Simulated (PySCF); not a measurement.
**C$_{2}$H$_{8}$OSSi$_{2}$ (SMILES C=CO[SiH2]S[SiH3]): density, localisation and related maps**

```
atom    x (Å)    y (Å)    z (Å)
   C  -3.0300   0.0020  -0.6960
   C  -2.5030   1.0502  -0.0925
   O  -1.2062   1.2171   0.2146
  Si   0.0757   0.2545   0.0250
   S   1.6204   1.5104   0.7786
  Si   3.3290   0.2461   0.5304
   H  -2.4260  -0.8352  -0.9972
   H  -4.0817  -0.0405  -0.9049
   H  -3.0985   1.9006   0.2173
   H   0.3328  -0.0698  -1.3743
   H  -0.0305  -0.9623   0.8238
   H   3.1312  -0.9663   1.3155
   H   3.4617  -0.0905  -0.8817
   H   4.4244   1.0632   1.0191
```

Geometry: GFN2-xTB.

Theory: PBE0/pcSseg-1, SCF density, gas phase, non-relativistic (PySCF).

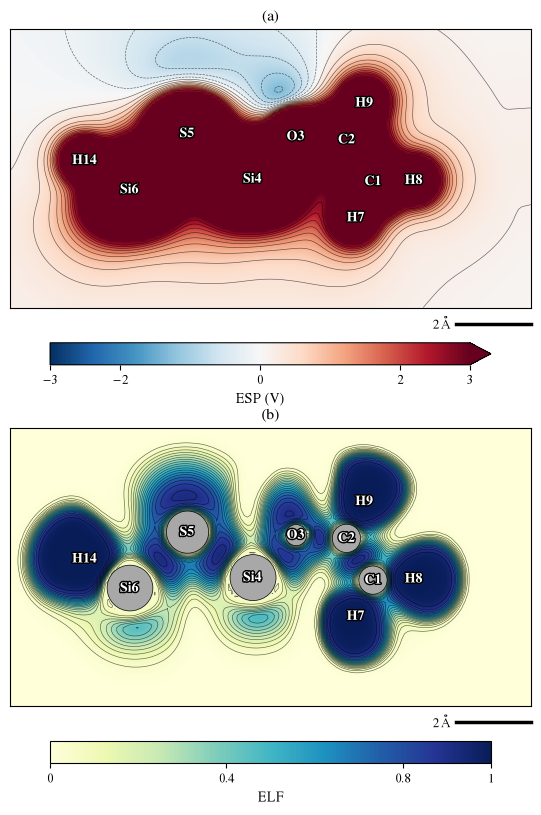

Figure 1. (a) molecular electrostatic potential; (b) electron localisation function on the plane of atoms C1, C2 and H9. Grey discs cover the atomic cores in the ELF map.

Interpret the plot.

Atoms in the plane: C, O, Si, S and H. C–C (1.32 Å): the ELF peaks at about 0.95 between the atoms; a short, multiple covalent bond. C–O (1.34 Å): the ELF peaks at about 0.90 between the atoms, as expected for a shared but strongly polarised pair. Si–O (1.61 Å): the ELF peaks at about 0.85 between the atoms; a short, strongly polar bond. Si–S (2.13 Å): the ELF peaks at about 0.95 between the atoms; a shared electron pair. C–H (1.07 Å): the ELF climbs to about 1 towards the hydrogen, as it does in any bond to H (an ordinary covalent bond to hydrogen). The ELF also peaks beside O3 and S5, away from the bonds: lone-pair regions. In this plane, outside the dense part of the molecule, the potential is most negative (−1.3 V) near O3.

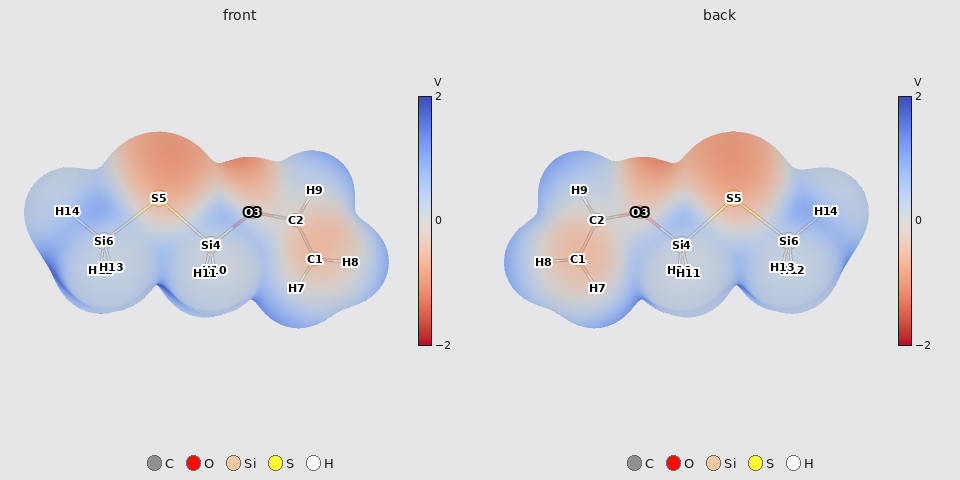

Figure 2. The electrostatic potential painted on the density surface at 0.002 e/bohr³, seen from the front and from behind; the colour scale runs from red (negative) to blue (positive).

Where is the surface potential most negative and most positive?

The most negative region (about −1.1 V, or −25 kcal/mol for a unit charge) lies over O3, the most positive (about +1.7 V, or +39 kcal/mol for a unit charge) over Si4 and Si6. O3 is a likely acceptor of a hydrogen bond.

Timing: the PBE0/pcSseg-1 NMR shielding run behind this (14 atoms in its input) needed 42 s (wall time) on one thread of Arm Neoverse N1, with a peak memory of 0.74 GiB. The host was shared with other jobs, which can slow a run.
